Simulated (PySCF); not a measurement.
# C₂H₆BFN₂: core binding energies at several levels of theory, part 3 of 4

PySCF 2.14.0. Atoms count from 0.

### Step 6. Core holes by ΔSCF: HF, X2C

What the job is given:

```
{"job": {"kind": "xps", "xc": "HF"}, "charge": 0, "multiplicity": 1}
C      1.844899     0.759932    -0.427493
C      0.731714     0.101981    -0.753472
F      0.637868    -0.398037    -2.007431
B     -0.533365    -0.213474     0.149097
N     -0.664162     0.388435     1.420819
N     -1.471350    -1.118022    -0.386977
H      1.970993     1.163231     0.578191
H      2.655657     0.899754    -1.146962
H     -0.039269     1.107780     1.750626
H     -1.451140     0.228373     2.032754
H     -2.318753    -1.414280     0.074190
H     -1.320154    -1.532612    -1.295582
```

With the program's defaults for keys left out, this is: delta-SCF UKS HF, pcX-2 on the ionised atom, pcseg-1 elsewhere, spin-free X2C.

The program printed:

```text
ground state, core basis on atom 0 (C), 145 functions
  cycle   1  E = -312.35477936  |g| = 5.46e-01
  cycle   2  E = -312.42690766  |g| = 2.52e-01
  cycle   3  E = -312.43904806  |g| = 7.43e-02
  cycle   4  E = -312.44054480  |g| = 1.11e-02
  cycle   5  E = -312.44059066  |g| = 3.72e-03
  cycle   6  E = -312.44059628  |g| = 1.24e-03
  cycle   7  E = -312.44059715  |g| = 4.62e-04
  E(ground) = -312.44059715 Eh
hole in C 1s of atom 0
  cycle   1  E = -301.20894719  |g| = 1.49e+00
  cycle   2  E = -301.54340141  |g| = 8.37e-01
  cycle   3  E = -301.77041652  |g| = 1.20e-01
  cycle   4  E = -301.77751144  |g| = 3.68e-02
  cycle   5  E = -301.77862442  |g| = 2.09e-02
  cycle   6  E = -301.77970098  |g| = 1.34e-02
  cycle   7  E = -301.78019032  |g| = 9.44e-03
  cycle   8  E = -301.78063273  |g| = 6.48e-03
  cycle   9  E = -301.78092067  |g| = 2.43e-03
  cycle  10  E = -301.78095452  |g| = 1.08e-03
  cycle  11  E = -301.78095810  |g| = 4.53e-04
  E(ion) = -301.78095810 Eh   <S^2> = 0.8616   hole on atom = 1.000   binding energy = 290.064 eV
ground state, core basis on atom 1 (C), 145 functions
  cycle   1  E = -312.44558466  |g| = 3.27e-02
  cycle   2  E = -312.44572502  |g| = 7.75e-03
  cycle   3  E = -312.44573745  |g| = 4.17e-03
  cycle   4  E = -312.44574126  |g| = 5.16e-04
  cycle   5  E = -312.44574145  |g| = 1.69e-04
  E(ground) = -312.44574145 Eh
hole in C 1s of atom 1
  cycle   1  E = -301.14881688  |g| = 1.49e+00
  cycle   2  E = -301.43426540  |g| = 9.18e-01
  cycle   3  E = -301.70077185  |g| = 1.55e-01
  cycle   4  E = -301.71160766  |g| = 4.53e-02
  cycle   5  E = -301.71326455  |g| = 2.59e-02
  cycle   6  E = -301.71482407  |g| = 2.01e-02
  cycle   7  E = -301.71628652  |g| = 1.69e-02
  cycle   8  E = -301.71830502  |g| = 1.39e-02
  cycle   9  E = -301.72015859  |g| = 5.89e-03
  cycle  10  E = -301.72038281  |g| = 2.28e-03
  cycle  11  E = -301.72039670  |g| = 1.15e-03
  cycle  12  E = -301.72039996  |g| = 5.52e-04
  cycle  13  E = -301.72040046  |g| = 2.97e-04
  E(ion) = -301.72040046 Eh   <S^2> = 1.0595   hole on atom = 1.000   binding energy = 291.851 eV
ground state, core basis on atom 2 (F), 145 functions
  cycle   1  E = -312.49411728  |g| = 3.96e-02
  cycle   2  E = -312.49422358  |g| = 9.45e-03
  cycle   3  E = -312.49423582  |g| = 5.12e-03
  cycle   4  E = -312.49423968  |g| = 7.00e-04
  cycle   5  E = -312.49423996  |g| = 1.89e-04
  E(ground) = -312.49423996 Eh
hole in F 1s of atom 2
  cycle   1  E = -286.18380845  |g| = 2.56e+00
  cycle   2  E = -286.84833377  |g| = 1.18e+00
  cycle   3  E = -287.07895535  |g| = 8.77e-02
  cycle   4  E = -287.08128599  |g| = 2.41e-02
  cycle   5  E = -287.08159621  |g| = 1.09e-02
  cycle   6  E = -287.08171050  |g| = 4.24e-03
  cycle   7  E = -287.08172799  |g| = 1.45e-03
  cycle   8  E = -287.08173268  |g| = 1.07e-03
  cycle   9  E = -287.08173686  |g| = 9.92e-04
  cycle  10  E = -287.08174093  |g| = 9.74e-04
  cycle  11  E = -287.08174662  |g| = 9.58e-04
  cycle  12  E = -287.08176930  |g| = 9.00e-04
  cycle  13  E = -287.08182938  |g| = 7.12e-04
  cycle  14  E = -287.08185870  |g| = 4.47e-04
  cycle  15  E = -287.08186034  |g| = 2.37e-04
  E(ion) = -287.08186034 Eh   <S^2> = 0.7879   hole on atom = 1.000   binding energy = 691.506 eV
ground state, core basis on atom 3 (B), 145 functions
  cycle   1  E = -312.43482063  |g| = 5.46e-02
  cycle   2  E = -312.43513002  |g| = 3.19e-02
  cycle   3  E = -312.43528361  |g| = 2.91e-03
  cycle   4  E = -312.43528565  |g| = 4.84e-04
  E(ground) = -312.43528565 Eh
hole in B 1s of atom 3
  cycle   1  E = -304.83330328  |g| = 1.17e+00
  cycle   2  E = -305.10523912  |g| = 5.24e-01
  cycle   3  E = -305.21536718  |g| = 1.30e-01
  cycle   4  E = -305.22296742  |g| = 2.92e-02
  cycle   5  E = -305.22353071  |g| = 1.26e-02
  cycle   6  E = -305.22381954  |g| = 7.47e-03
  cycle   7  E = -305.22397096  |g| = 4.41e-03
  cycle   8  E = -305.22403724  |g| = 3.02e-03
  cycle   9  E = -305.22408359  |g| = 2.38e-03
  cycle  10  E = -305.22411151  |g| = 2.20e-03
  cycle  11  E = -305.22413606  |g| = 2.19e-03
  cycle  12  E = -305.22413752  |g| = 2.19e-03
  cycle  13  E = -305.22407965  |g| = 2.13e-03
  cycle  14  E = -305.22394269  |g| = 1.93e-03
  cycle  15  E = -305.22370199  |g| = 2.06e-03
  cycle  16  E = -305.22374727  |g| = 2.23e-03
  cycle  17  E = -305.22357882  |g| = 2.47e-03
  cycle  18  E = -305.22442502  |g| = 5.94e-03
  cycle  19  E = -305.22459353  |g| = 7.03e-03
  cycle  20  E = -305.22404111  |g| = 2.96e-03
  cycle  21  E = -305.22404390  |g| = 2.77e-03
  cycle  22  E = -305.22398022  |g| = 3.04e-03
  cycle  23  E = -305.22397508  |g| = 2.69e-03
  cycle  24  E = -305.22401351  |g| = 2.94e-03
  cycle  25  E = -305.22383042  |g| = 1.68e-03
  cycle  26  E = -305.22361101  |g| = 1.60e-03
  cycle  27  E = -305.22219832  |g| = 1.03e-02
  cycle  28  E = -305.22315048  |g| = 5.62e-03
  cycle  29  E = -305.22354079  |g| = 2.33e-03
  cycle  30  E = -305.22360876  |g| = 1.89e-03
  cycle  31  E = -305.22361109  |g| = 1.81e-03
  cycle  32  E = -305.22373848  |g| = 1.57e-03
  cycle  33  E = -305.22359977  |g| = 1.68e-03
  cycle  34  E = -305.22357308  |g| = 1.78e-03
  cycle  35  E = -305.22367511  |g| = 1.77e-03
  cycle  36  E = -305.22365091  |g| = 1.78e-03
  cycle  37  E = -305.22348695  |g| = 2.48e-03
  cycle  38  E = -305.22374922  |g| = 2.04e-03
  cycle  39  E = -305.22382227  |g| = 2.22e-03
  cycle  40  E = -305.22379148  |g| = 2.21e-03
  cycle  41  E = -305.22402244  |g| = 3.17e-03
  cycle  42  E = -305.22407531  |g| = 3.99e-03
  cycle  43  E = -305.22405940  |g| = 3.89e-03
  cycle  44  E = -305.22402691  |g| = 3.47e-03
  cycle  45  E = -305.22399377  |g| = 3.39e-03
  cycle  46  E = -305.22397855  |g| = 3.37e-03
  cycle  47  E = -305.22399323  |g| = 3.20e-03
  cycle  48  E = -305.22264332  |g| = 7.98e-03
  cycle  49  E = -305.22372409  |g| = 2.25e-03
  cycle  50  E = -305.22355977  |g| = 2.75e-03
hole again with damping 0.5
  cycle   1  E = -304.83330328  |g| = 1.17e+00
  cycle   2  E = -305.10523912  |g| = 5.24e-01
  cycle   3  E = -305.21919163  |g| = 8.96e-02
  cycle   4  E = -305.22229275  |g| = 4.00e-02
  cycle   5  E = -305.22295304  |g| = 2.53e-02
  cycle   6  E = -305.22352506  |g| = 1.32e-02
  cycle   7  E = -305.22378624  |g| = 8.16e-03
  cycle   8  E = -305.22396785  |g| = 4.34e-03
  cycle   9  E = -305.22404553  |g| = 2.88e-03
  cycle  10  E = -305.22408844  |g| = 2.35e-03
  cycle  11  E = -305.22411756  |g| = 2.20e-03
  cycle  12  E = -305.22413838  |g| = 2.20e-03
  cycle  13  E = -305.22413986  |g| = 2.20e-03
  cycle  14  E = -305.22406157  |g| = 2.10e-03
  cycle  15  E = -305.22387799  |g| = 1.88e-03
  cycle  16  E = -305.22372610  |g| = 1.90e-03
  cycle  17  E = -305.22371296  |g| = 1.86e-03
  cycle  18  E = -305.22345692  |g| = 2.75e-03
  cycle  19  E = -305.22455099  |g| = 6.43e-03
  cycle  20  E = -305.22477637  |g| = 8.72e-03
  cycle  21  E = -305.22416110  |g| = 2.52e-03
  cycle  22  E = -305.22415980  |g| = 2.53e-03
  cycle  23  E = -305.22417162  |g| = 2.37e-03
  cycle  24  E = -305.22407707  |g| = 2.47e-03
  cycle  25  E = -305.22424627  |g| = 2.32e-03
  cycle  26  E = -305.22422733  |g| = 2.35e-03
  cycle  27  E = -305.22422147  |g| = 2.44e-03
  cycle  28  E = -305.22356246  |g| = 3.84e-03
  cycle  29  E = -305.22484859  |g| = 8.75e-03
  cycle  30  E = -305.22485456  |g| = 7.34e-03
  cycle  31  E = -305.22441920  |g| = 3.70e-03
  cycle  32  E = -305.22490467  |g| = 8.44e-04
  cycle  33  E = -305.22465464  |g| = 4.20e-03
  cycle  34  E = -305.22483096  |g| = 2.96e-03
  cycle  35  E = -305.22488886  |g| = 1.84e-03
  cycle  36  E = -305.22490651  |g| = 6.34e-04
  cycle  37  E = -305.22491149  |g| = 2.20e-04
  E(ion) = -305.22491149 Eh   <S^2> = 0.9105   hole on atom = 1.000   binding energy = 196.204 eV
ground state, core basis on atom 4 (N), 145 functions
  cycle   1  E = -312.45074160  |g| = 2.83e-02
  cycle   2  E = -312.45080610  |g| = 3.89e-03
  cycle   3  E = -312.45080976  |g| = 2.01e-03
  cycle   4  E = -312.45081064  |g| = 3.87e-04
  E(ground) = -312.45081064 Eh
hole in N 1s of atom 4
  cycle   1  E = -296.90027097  |g| = 1.84e+00
  cycle   2  E = -297.34120181  |g| = 9.59e-01
  cycle   3  E = -297.57801754  |g| = 1.01e-01
  cycle   4  E = -297.58158706  |g| = 2.34e-02
  cycle   5  E = -297.58202664  |g| = 1.41e-02
  cycle   6  E = -297.58227173  |g| = 5.59e-03
  cycle   7  E = -297.58232071  |g| = 1.77e-03
  cycle   8  E = -297.58232506  |g| = 7.39e-04
  cycle   9  E = -297.58232563  |g| = 2.69e-04
  E(ion) = -297.58232563 Eh   <S^2> = 0.7734   hole on atom = 1.000   binding energy = 404.592 eV
```

Wall time 35 s (1 thread of Arm Neoverse V2, shared host); peak memory 0.55 GiB.

The holes in one table. −ε is the ground-state orbital energy:

| hole | stands for | environment | ΔSCF (eV) | −ε (eV) | ⟨S²⟩ |
| --- | --- | --- | --- | --- | --- |
| C1s on C0 | C0 | terminal =CH2 carbon | 290.06 (doubtful) | 305.6 | 0.862 |
| C1s on C1 | C1 | fully substituted alkene carbon bonded to F | 291.85 (doubtful) | 307.4 | 1.059 |
| F1s on F2 | F2 | vinylic fluorine | 691.51 | 715.9 | 0.788 |
| B1s on B3 | B3 | boron bonded to C, 2 N | 196.20 (doubtful) | 206.9 | 0.911 |
| N1s on N4 | N4, N5 | nitrogen bonded to B, 2 H | 404.59 | 423.1 | 0.773 |

Each hole run stands for the others of its class of like atoms.

Doubtful: the ion did not converge, its hole moved, or its ⟨S²⟩ is well above 0.75.

### Step 7. Core-electron binding energies: SCAN, X2C

Settings changed since step 6:

```diff
@@ -1,2 +1,2 @@
-{"job": {"kind": "xps", "xc": "HF"}, "charge": 0, "multiplicity": 1}
+{"job": {"kind": "xps", "basis": "pcX-1"}, "charge": 0, "multiplicity": 1}
 C      1.844899     0.759932    -0.427493
```

With the program's defaults for keys left out, this is: delta-SCF UKS SCAN, pcX-1 on the ionised atom, pcseg-1 elsewhere, spin-free X2C.

The program printed:

```text
ground state, core basis on atom 0 (C), 124 functions
  cycle   1  E = -313.98497506  |g| = 6.76e-01
  cycle   2  E = -313.90875804  |g| = 9.05e-01
  cycle   3  E = -314.07910927  |g| = 1.11e-01
  cycle   4  E = -314.08186821  |g| = 3.12e-02
  cycle   5  E = -314.08204630  |g| = 1.48e-02
  cycle   6  E = -314.08209247  |g| = 4.21e-03
  cycle   7  E = -314.08209440  |g| = 3.06e-03
  cycle   8  E = -314.08209715  |g| = 4.32e-04
  E(ground) = -314.09078963 Eh
hole in C 1s of atom 0
  cycle   1  E = -302.85221451  |g| = 1.50e+00
  cycle   2  E = -301.14160002  |g| = 2.06e+00
  cycle   3  E = -303.09195440  |g| = 8.15e-01
  cycle   4  E = -303.37456589  |g| = 3.19e-01
  cycle   5  E = -303.41169223  |g| = 1.48e-01
  cycle   6  E = -303.41990784  |g| = 6.70e-02
  cycle   7  E = -303.42204477  |g| = 2.40e-02
  cycle   8  E = -303.42235127  |g| = 6.33e-03
  cycle   9  E = -303.42237843  |g| = 3.94e-03
  cycle  10  E = -303.42238702  |g| = 2.05e-03
  cycle  11  E = -303.42239050  |g| = 1.04e-03
  cycle  12  E = -303.42239216  |g| = 5.37e-04
  cycle  13  E = -303.42239208  |g| = 1.22e-04
  E(ion) = -303.43121742 Eh   <S^2> = 0.7807   hole on atom = 1.000   binding energy = 290.062 eV
ground state, core basis on atom 1 (C), 124 functions
  cycle   1  E = -314.08059170  |g| = 5.19e-02
  cycle   2  E = -314.07802810  |g| = 1.08e-01
  cycle   3  E = -314.08118080  |g| = 1.02e-02
  cycle   4  E = -314.08120261  |g| = 6.14e-03
  cycle   5  E = -314.08120861  |g| = 1.40e-03
  cycle   6  E = -314.08120737  |g| = 2.26e-04
  E(ground) = -314.09015700 Eh
hole in C 1s of atom 1
  cycle   1  E = -302.78386987  |g| = 1.50e+00
  cycle   2  E = -299.57009568  |g| = 2.67e+00
  cycle   3  E = -302.59110191  |g| = 1.34e+00
  cycle   4  E = -303.22857130  |g| = 5.28e-01
  cycle   5  E = -303.31381752  |g| = 2.61e-01
  cycle   6  E = -303.33592690  |g| = 1.36e-01
  cycle   7  E = -303.34417572  |g| = 4.61e-02
  cycle   8  E = -303.34529560  |g| = 1.58e-02
  cycle   9  E = -303.34550583  |g| = 8.87e-03
  cycle  10  E = -303.34562269  |g| = 5.95e-03
  cycle  11  E = -303.34572458  |g| = 3.63e-03
  cycle  12  E = -303.34577818  |g| = 2.36e-03
  cycle  13  E = -303.34578791  |g| = 7.16e-04
  cycle  14  E = -303.34578885  |g| = 2.88e-04
  E(ion) = -303.35509566 Eh   <S^2> = 0.8474   hole on atom = 1.000   binding energy = 292.116 eV
ground state, core basis on atom 2 (F), 124 functions
  cycle   1  E = -314.07819598  |g| = 4.38e-02
  cycle   2  E = -314.07759403  |g| = 5.68e-02
  cycle   3  E = -314.07833666  |g| = 2.00e-02
  cycle   4  E = -314.07843715  |g| = 9.05e-03
  cycle   5  E = -314.07845774  |g| = 1.99e-03
  cycle   6  E = -314.07845727  |g| = 3.56e-04
  E(ground) = -314.08861699 Eh
hole in F 1s of atom 2
  cycle   1  E = -287.74143327  |g| = 2.57e+00
  cycle   2  E = -285.85001772  |g| = 2.62e+00
  cycle   3  E = -287.75922001  |g| = 1.27e+00
  cycle   4  E = -288.57386943  |g| = 3.33e-01
  cycle   5  E = -288.58666404  |g| = 2.49e-01
  cycle   6  E = -288.61793154  |g| = 8.96e-02
  cycle   7  E = -288.62164159  |g| = 1.90e-02
  cycle   8  E = -288.62181863  |g| = 4.26e-03
  cycle   9  E = -288.62183012  |g| = 1.35e-03
  cycle  10  E = -288.62183316  |g| = 8.26e-04
  cycle  11  E = -288.62183520  |g| = 7.18e-04
  cycle  12  E = -288.62183971  |g| = 6.63e-04
  cycle  13  E = -288.62184375  |g| = 4.46e-04
  E(ion) = -288.63827465 Eh   <S^2> = 0.7582   hole on atom = 1.000   binding energy = 692.539 eV
ground state, core basis on atom 3 (B), 124 functions
  cycle   1  E = -314.08033128  |g| = 3.85e-02
  cycle   2  E = -314.08006959  |g| = 5.18e-02
  cycle   3  E = -314.08048046  |g| = 1.10e-02
  cycle   4  E = -314.08049750  |g| = 4.89e-03
  cycle   5  E = -314.08050389  |g| = 1.47e-03
  cycle   6  E = -314.08050273  |g| = 2.61e-04
  E(ground) = -314.08963077 Eh
hole in B 1s of atom 3
  cycle   1  E = -306.48482140  |g| = 1.18e+00
  cycle   2  E = -305.43392865  |g| = 1.71e+00
  cycle   3  E = -306.75381992  |g| = 4.87e-01
  cycle   4  E = -306.84633828  |g| = 2.59e-01
  cycle   5  E = -306.87323558  |g| = 1.20e-01
  cycle   6  E = -306.88042639  |g| = 4.77e-02
  cycle   7  E = -306.88138151  |g| = 1.76e-02
  cycle   8  E = -306.88154204  |g| = 8.82e-03
  cycle   9  E = -306.88159368  |g| = 7.11e-03
  cycle  10  E = -306.88163462  |g| = 2.88e-03
  cycle  11  E = -306.88165578  |g| = 1.75e-03
  cycle  12  E = -306.88166445  |g| = 1.59e-03
  cycle  13  E = -306.88167051  |g| = 1.28e-03
  cycle  14  E = -306.88168094  |g| = 1.19e-03
  cycle  15  E = -306.88169593  |g| = 9.48e-04
  cycle  16  E = -306.88170330  |g| = 6.16e-04
  cycle  17  E = -306.88170130  |g| = 5.42e-04
  cycle  18  E = -306.88170408  |g| = 2.89e-04
  E(ion) = -306.89290204 Eh   <S^2> = 0.7933   hole on atom = 1.000   binding energy = 195.833 eV
ground state, core basis on atom 4 (N), 124 functions
  cycle   1  E = -314.08138322  |g| = 3.63e-02
  cycle   2  E = -314.08090438  |g| = 5.70e-02
  cycle   3  E = -314.08159508  |g| = 6.37e-03
  cycle   4  E = -314.08159445  |g| = 6.07e-03
  cycle   5  E = -314.08160391  |g| = 1.22e-03
  cycle   6  E = -314.08160482  |g| = 2.23e-04
  E(ground) = -314.08789478 Eh
hole in N 1s of atom 4
  cycle   1  E = -298.51850628  |g| = 1.85e+00
  cycle   2  E = -297.68435210  |g| = 2.07e+00
  cycle   3  E = -299.09194592  |g| = 5.09e-01
  cycle   4  E = -299.16061359  |g| = 3.06e-01
  cycle   5  E = -299.19703949  |g| = 9.69e-02
  cycle   6  E = -299.20088860  |g| = 3.30e-02
  cycle   7  E = -299.20140501  |g| = 1.09e-02
  cycle   8  E = -299.20145452  |g| = 6.81e-03
  cycle   9  E = -299.20148094  |g| = 1.44e-03
  cycle  10  E = -299.20148256  |g| = 6.33e-04
  cycle  11  E = -299.20148259  |g| = 1.67e-04
  E(ion) = -299.20803825 Eh   <S^2> = 0.7630   hole on atom = 1.000   binding energy = 404.902 eV
```

Wall time 29 s (1 thread of Arm Neoverse V2, shared host); peak memory 0.55 GiB.

The holes in one table. −ε is the ground-state orbital energy:

| hole | stands for | environment | ΔSCF (eV) | −ε (eV) | ⟨S²⟩ |
| --- | --- | --- | --- | --- | --- |
| C1s on C0 | C0 | terminal =CH2 carbon | 290.06 | 273.2 | 0.781 |
| C1s on C1 | C1 | fully substituted alkene carbon bonded to F | 292.12 | 275.0 | 0.847 |
| F1s on F2 | F2 | vinylic fluorine | 692.54 | 666.1 | 0.758 |
| B1s on B3 | B3 | boron bonded to C, 2 N | 195.83 | 179.7 | 0.793 |
| N1s on N4 | N4, N5 | nitrogen bonded to B, 2 H | 404.90 | 385.3 | 0.763 |

Each hole run stands for the others of its class of like atoms.

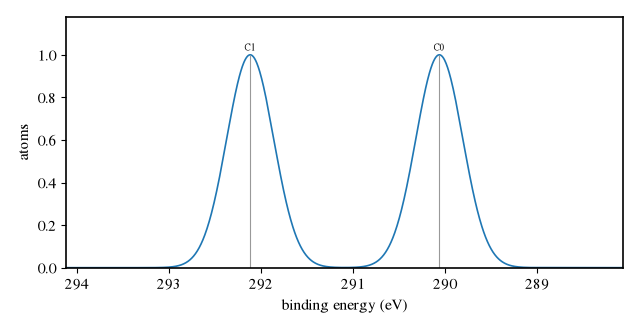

The C1s photoelectron lines, weighted by the number of atoms. Lines are broadened to a width of 0.60 eV (Gaussian).

(Part 3 of 4 ends here.)
